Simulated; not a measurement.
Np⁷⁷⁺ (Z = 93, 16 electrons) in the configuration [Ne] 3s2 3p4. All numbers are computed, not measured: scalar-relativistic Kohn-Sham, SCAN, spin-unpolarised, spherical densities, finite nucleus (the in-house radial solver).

```
Z 93
configuration [Ne] 3s2 3p4
relativity scalar-relativistic
functional scan,scan
spin unpolarised
nucleus finite rms 5.7436 fm
c 137.035999084
```

Wanted: the number of electrons inside radius r (solid) and the radial density 4πr²ρ (dashed).

The count levels off at 16 electrons. Half of them lie within 0.0609 bohr, 90 % within 0.167 bohr and 99 % within 0.245 bohr. The radial density has minima at 0.0178 and 0.0960 bohr, where the count stands at 1.9 and 10.5; these part the shells that the density resolves.

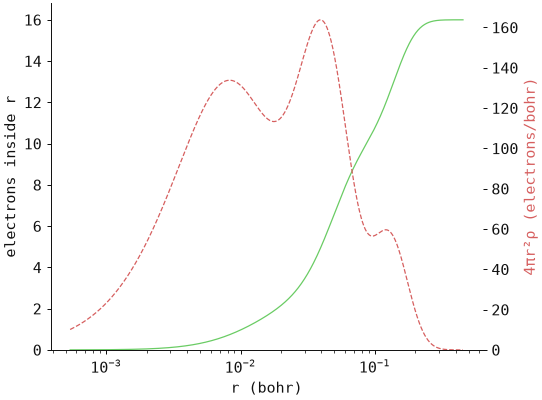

The run behind this needed 0.06 s of wall time on one thread (processor not recorded).
